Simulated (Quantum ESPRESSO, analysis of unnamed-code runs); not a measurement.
# Te_Si in Si (Fd-3m): configuration coordinates (+1/0) (Quantum ESPRESSO), part 2 of 2

How strongly does a change of charge (+1/0) at Te_Si couple to the lattice of Si (Fd-3m)? Model: a cell of 64 host atoms with 1 Si taken out and 1 Te put in.

Quantum ESPRESSO 7.5; Quantum ESPRESSO plane-wave DFT, PBE, GBRV 1.5 PBE potentials; two charge states of a defect supercell and the line between their minima.

So far: The structure; Relaxation at charge +1.

## 3. Relaxation at charge 0

Level of this step: Quantum ESPRESSO plane-wave DFT, PBE, GBRV 1.5 PBE potentials; relaxation of all atoms of a defect supercell at fixed charge in a uniform background (Quantum ESPRESSO).

The state with one electron more starts from the ideal cell with other random displacements.

Input file pw.in:

```
&CONTROL
  calculation = 'relax'
  prefix = 'pwscf'
  outdir = './tmp'
  pseudo_dir = './pseudo'
  tprnfor = .true.
  disk_io = 'low'
  nstep = 90
  forc_conv_thr = 0.00047
  etot_conv_thr = 0.0001
/
&SYSTEM
  ibrav = 0
  A = 10.93646894
  nat = 64
  ntyp = 2
  ecutwfc = 45
  ecutrho = 360
  nbnd = 137
  occupations = 'smearing'
  smearing = 'fd'
  degauss = 0.00073499
  nosym = .true.
/
&ELECTRONS
  conv_thr = 6d-08
  electron_maxstep = 100
  mixing_beta = 0.5
/
&IONS
  ion_dynamics = 'bfgs'
/
ATOMIC_SPECIES
Si    28.0850 si_pbe_v1.uspp.F.UPF
Te   127.6000 te_pbe_v1.uspp.F.UPF
CELL_PARAMETERS alat
   0.9999999998    0.0000000000    0.0000000000
   0.0000000000    0.9999999998    0.0000000000
   0.0000000000    0.0000000000    0.9999999998
ATOMIC_POSITIONS alat
Si     0.0015793759    0.0006243123    0.0017057769
Si     0.0028809271    0.2497190268    0.2504083449
[... 13 atom lines left out ...]
Si     0.3746336515    0.3729542937    0.6245418364
[... 2 atom lines left out ...]
Si     0.2529317266    0.4987258575    0.2526511088
[... 3 atom lines left out ...]
Si     0.3731305408    0.6224536297    0.3727400665
[... 14 atom lines left out ...]
Si     0.6268032013    0.3758878800    0.3758004175
[... 18 atom lines left out ...]
Te     0.4978677940    0.5002720331    0.4987233012
[... 3 atom lines left out ...]
Si     0.6267395347    0.6260994394    0.6258317641
[... 2 atom lines left out ...]
Si     0.8752076119    0.8760988919    0.6280529743
K_POINTS gamma
```

Command:

```bash
$ OMP_NUM_THREADS=1 mpirun -n 4 pw.x -in pw.in > pw.out
```

Log:

```text
[shortened: banners, details of potentials and solvers, and blank lines are left out]
[banner, memory and clock lines left out]
     gamma-point specific algorithms are used
     bravais-lattice index     =            0
     lattice parameter (alat)  =      20.6669  a.u.
     unit-cell volume          =    8827.3017 (a.u.)^3
     number of atoms/cell      =           64
     number of atomic types    =            2
     number of electrons       =       258.00
     number of Kohn-Sham states=          137
     kinetic-energy cutoff     =      45.0000  Ry
     charge density cutoff     =     360.0000  Ry
     scf convergence threshold =      6.0E-08
     mixing beta               =       0.5000
     number of iterations used =            8  plain     mixing
     energy convergence thresh.=      1.0E-04
     force convergence thresh. =      4.7E-04
     Exchange-correlation= SLA  PW   PBE  PBE
                           (   1   4   3   4   0   0   0)
     nstep                     =           90
     crystal axes: (cart. coord. in units of alat)
               a(1) = (   1.000000   0.000000   0.000000 )
               a(2) = (   0.000000   1.000000   0.000000 )
               a(3) = (   0.000000   0.000000   1.000000 )
     PseudoPot. # 1 for Si read from file:
     si_pbe_v1.uspp.F.UPF
     Pseudo is Ultrasoft + core correction, Zval =  4.0
[...]
PseudoPot. # 2 for Te read from file:
     te_pbe_v1.uspp.F.UPF
     Pseudo is Ultrasoft + core correction, Zval =  6.0
[...]
atomic species   valence    mass     pseudopotential
     Si                4.00    28.08500     Si( 1.00)
[...]
Total force =     0.002893     Total SCF correction =     0.000020
[...]
number of scf cycles    =  13
     number of bfgs steps    =  12
     energy             old  =    -630.5189688655 Ry
     energy             new  =    -630.5189885022 Ry
     CASE: energy            _new < energy            _old
     new trust radius        =       0.0024556122 bohr
[...]
ATOMIC_POSITIONS (alat)
Si               0.0003122451       -0.0002496777        0.0001359088
[...]
Self-consistent Calculation
     iteration #  1     ecut=    45.00 Ry     beta= 0.50
     total energy              =    -630.51900100 Ry
     estimated scf accuracy    <       0.00000274 Ry
     iteration #  2     ecut=    45.00 Ry     beta= 0.50
[...]
total energy              =    -630.51900147 Ry
     estimated scf accuracy    <          6.2E-10 Ry
     iteration #  8     ecut=    45.00 Ry     beta= 0.50
[...]
k = 0.0000 0.0000 0.0000 ( 22513 PWs)   bands (ev):
    -6.3594  -5.5409  -4.7448  -4.7441  -4.7437  -4.6583  -4.6581  -4.3002
[...]
the Fermi energy is     6.5449 ev
!    total energy              =    -630.51900147 Ry
     estimated scf accuracy    <          3.6E-11 Ry
[...]
convergence has been achieved in   8 iterations
     Forces acting on atoms (cartesian axes, Ry/au):
     atom    1 type  1   force =     0.00005030    0.00001555    0.00008658
[...]
Total force =     0.002320     Total SCF correction =     0.000008
[...]
bfgs converged in  14 scf cycles and  13 bfgs steps
[...]
End of BFGS Geometry Optimization
     Final energy             =    -630.5190014670 Ry
[...]
ATOMIC_POSITIONS (alat)
Si               0.0003122451       -0.0002496777        0.0001359088
```

Step by step:

| step | energy less that of the first step (eV) |
| --- | --- |
| 0 | 0.0000 |
| 1 | -1.1271 |
| 2 | -1.9239 |
| 3 | -2.3526 |
| 4 | -2.4247 |
| 5 | -2.4638 |
| 6 | -2.4805 |
| 7 | -2.4879 |
| 8 | -2.4907 |
| 9 | -2.4919 |
| 10 | -2.4926 |
| 11 | -2.4931 |
| 12 | -2.4933 |
| 13 | -2.4935 |

The atoms that moved most (Å):

| atom | dx | dy | dz | length |
| --- | --- | --- | --- | --- |
| Si23 | -0.186 | 0.229 | -0.182 | 0.346 |
| Si38 | 0.185 | -0.210 | -0.203 | 0.346 |
| Si16 | -0.192 | -0.185 | 0.204 | 0.336 |
| Si61 | 0.186 | 0.188 | 0.192 | 0.327 |
| Si19 | -0.069 | -0.006 | -0.069 | 0.098 |
| Si27 | -0.043 | 0.052 | 0.052 | 0.085 |
| Si59 | 0.027 | -0.018 | 0.070 | 0.077 |
| Si34 | -0.008 | -0.060 | -0.032 | 0.069 |

Levels next to the filling edge at the end (bands from 1, the run's own zero):

| spin | band | energy (eV) | filled by count |
| --- | --- | --- | --- |
| both | 125 | 4.957 | yes |
| both | 126 | 6.050 | yes |
| both | 127 | 6.051 | yes |
| both | 128 | 6.052 | yes |
| both | 129 | 6.290 | yes |
| both | 130 | 6.798 | no |
| both | 131 | 6.799 | no |
| both | 132 | 6.800 | no |
| both | 133 | 6.920 | no |
| both | 134 | 6.921 | no |

From the first step to the last the energy fell by 2.493 eV, and the largest move was 0.35 Å (Si23 and 1 other atom alike).

## 4. Single points along the line

The straight line between the two minima reduces the change of structure to one coordinate; points past both ends test how harmonic the wells are.

R(λ) = R₀ + λ (R₁ − R₀), centre of mass held: λ = 0 is the minimum of charge 0, λ = 1 that of charge +1. One of the runs, charge +1 at λ = 0:

Input file pw.in:

```
&CONTROL
  calculation = 'scf'
  prefix = 'pwscf'
  outdir = './tmp'
  pseudo_dir = './pseudo'
  tprnfor = .true.
  disk_io = 'low'
/
&SYSTEM
  ibrav = 0
  A = 10.93646894
  nat = 64
  ntyp = 2
  ecutwfc = 45
  ecutrho = 360
  nbnd = 137
  occupations = 'smearing'
  smearing = 'fd'
  degauss = 0.00073499
  nspin = 2
  starting_magnetization(1) = 0.125
  starting_magnetization(2) = 0.0833
  tot_magnetization = 1
  tot_charge = 1
  nosym = .true.
/
&ELECTRONS
  conv_thr = 6d-08
  electron_maxstep = 100
  mixing_beta = 0.3
  startingpot = 'file'
  startingwfc = 'file'
/
ATOMIC_SPECIES
Si    28.0850 si_pbe_v1.uspp.F.UPF
Te   127.6000 te_pbe_v1.uspp.F.UPF
CELL_PARAMETERS alat
   0.9999999998    0.0000000000    0.0000000000
   0.0000000000    0.9999999998    0.0000000000
   0.0000000000    0.0000000000    0.9999999998
ATOMIC_POSITIONS alat
Si     0.0003122451   -0.0002496777    0.0001359088
Si    -0.0002586409    0.2495794139    0.2500023535
[... 13 atom lines left out ...]
Si     0.3571157793    0.3560189512    0.6431822501
[... 6 atom lines left out ...]
Si     0.3561491700    0.6434150659    0.3561255202
[... 4 atom lines left out ...]
Si     0.2467686427    0.7528012657    0.5017523733
[... 9 atom lines left out ...]
Si     0.6436923681    0.3567005925    0.3572173993
[... 18 atom lines left out ...]
Te     0.4999282476    0.5001876458    0.4998906931
[... 3 atom lines left out ...]
Si     0.6437596871    0.6432947590    0.6433736402
[... 2 atom lines left out ...]
Si     0.8759526997    0.8752207258    0.6260770225
K_POINTS gamma
```

Log:

```text
[shortened: banners, details of potentials and solvers, and blank lines are left out]
[banner, memory and clock lines left out]
     gamma-point specific algorithms are used
     bravais-lattice index     =            0
     lattice parameter (alat)  =      20.6669  a.u.
     unit-cell volume          =    8827.3017 (a.u.)^3
     number of atoms/cell      =           64
     number of atomic types    =            2
     number of electrons       =       257.00 (up: 129.00, down: 128.00)
     number of Kohn-Sham states=          137
     kinetic-energy cutoff     =      45.0000  Ry
     charge density cutoff     =     360.0000  Ry
     scf convergence threshold =      6.0E-08
     mixing beta               =       0.3000
     number of iterations used =            8  plain     mixing
     Exchange-correlation= SLA  PW   PBE  PBE
                           (   1   4   3   4   0   0   0)
     crystal axes: (cart. coord. in units of alat)
[...]
total energy              =    -630.94267601 Ry
     estimated scf accuracy    <       0.20641810 Ry
     total magnetization       =     1.00 Bohr mag/cell
[...]
iteration # 11     ecut=    45.00 Ry     beta= 0.30
[...]
k = 0.0000 0.0000 0.0000 ( 22513 PWs)   bands (ev):
    -6.4777  -5.5412  -4.7613  -4.7599  -4.7590  -4.6392  -4.6390  -4.2666
[...]
k = 0.0000 0.0000 0.0000 ( 22513 PWs)   bands (ev):
    -6.4473  -5.5294  -4.7339  -4.7329  -4.7324  -4.6309  -4.6307  -4.2615
[...]
the spin up/dw Fermi energies are     6.4098    6.2065 ev
!    total energy              =    -630.98289773 Ry
     estimated scf accuracy    <       0.00000002 Ry
[...]
total magnetization       =     1.00 Bohr mag/cell
     absolute magnetization    =     1.20 Bohr mag/cell
     convergence has been achieved in  11 iterations
     Forces acting on atoms (cartesian axes, Ry/au):
     atom    1 type  1   force =     0.00004566    0.00001989    0.00008579
[...]
Total force =     0.040266     Total SCF correction =     0.000239
```

Energies over each state's relaxed minimum (eV):

| λ | Q (amu½ Å) | charge +1 | charge 0 |
| --- | --- | --- | --- |
| -0.4 | -0.198 | 0.0852 | 0.0076 |
| 0 | 0.000 | 0.0435 | 0.0000 |
| 0.5 | 0.247 | 0.0107 | 0.0096 |
| 1 | 0.495 | 0.0000 | 0.0411 |
| 1.4 | 0.693 | 0.0078 | 0.0824 |

## 5. Configuration-coordinate diagram

Each curve is fitted by a parabola E = ½ Ω² Q² through its minimum; S = relaxation energy / ħΩ.

ΔQ = 0.495 amu½ Å, ΔR = 0.093 Å, modal mass 28.2 amu.

| state | ħΩ (meV) | relaxation energy (eV) | S | largest miss (meV) |
| --- | --- | --- | --- | --- |
| charge +1 | 38.5 | 0.043 | 1.13 | 0.8 |
| charge 0 | 37.8 | 0.041 | 1.09 | 0.9 |

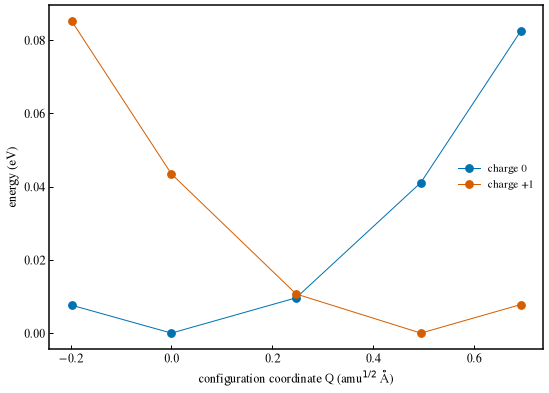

The computed points of both states, each from its own minimum.

## 6. Summary of results

- ΔQ: 0.49 amu½ Å
- relaxation energy of charge plus 1: 0.04 eV
- relaxation energy of charge 0: 0.04 eV
- Huang–Rhys factor of charge 0: 1.1

What this shows: The change of charge moves the atoms by ΔQ = 0.49 amu½ Å, and the cell's lattice takes up 0.04 eV (charge +1) and 0.04 eV (charge 0). From the minimum of charge 0 to that of charge +1 the largest moves are 0.03 to 0.04 Å, by 4 Si atoms, 2.7 Å from the defect's centre. These are differences at fixed charge from uncorrected cell energies; ions beyond the cell can't answer, so in an ionic host they are too small. No level is placed here, since that needs the host's edges and a correction. Limits: one start from small random displacements, which can miss a deeper distorted minimum; one cell of 64 atoms at the zone centre, images 10.9 Å apart; that one point can miss the host's band edges, so a level near an edge may be bound by the sampling alone; PBE makes the gap too small and tends to spread out bound carriers; no spin–orbit coupling, which matters for the heavy atoms here.

[Logs are printed without paths, hosts, clocks, repeated set-up lines and the standing remarks that a program may print on its own settings, such as how far it seeks lower states.]

[Hosts, paths, dates, database ids (printed as entryN), source tags and the programs' standing remarks are cut or masked in the printed files.]
